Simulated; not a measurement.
# States layer by layer in 1T-PbClBr monolayer

The density of states of 1T-PbClBr monolayer, projected onto the atoms of each layer (PBE-D3(BJ), 36 × 36 k-points in the plane). Symbols along the top name the layers, the dashed line is the valence edge. The brightest or darkest 1 % of values share one colour.

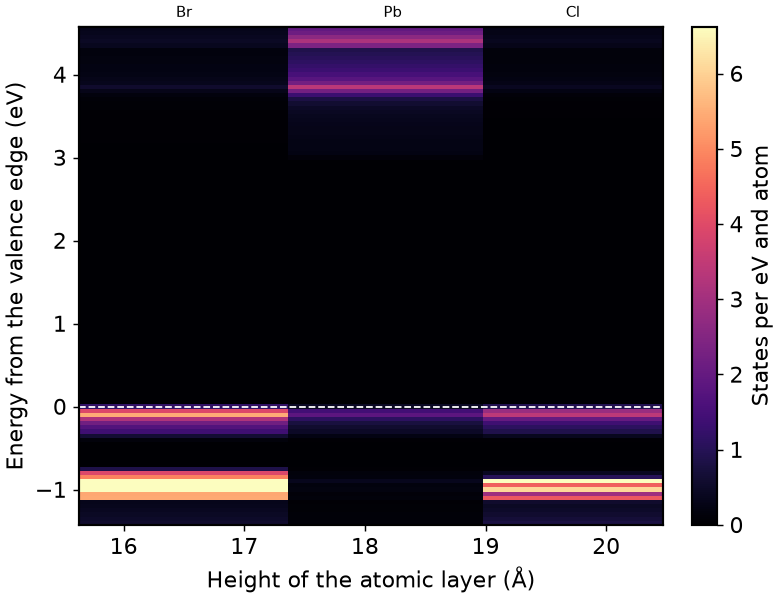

On this mesh of k-points the gap is 2.99 eV, and no layer has states in it. In the top 1 eV of the valence band the Br layer at 16.5 Å has the most states per atom (2.63 per eV), in the lowest 1 eV of the conduction band the Pb layer at 18.2 Å (0.77). Spin–orbit coupling is left out. Whether such a sheet can be made isn't tested here.

Values given without a source come from calculations.

Run time: 28 s on 4 threads of Intel Xeon 6975P-C (Granite Rapids), shared host (SCF, bands and DOS, PBE-D3(BJ), PbBrCl, 3 atoms, k-mesh 36×36×1, cutoff 420 eV).
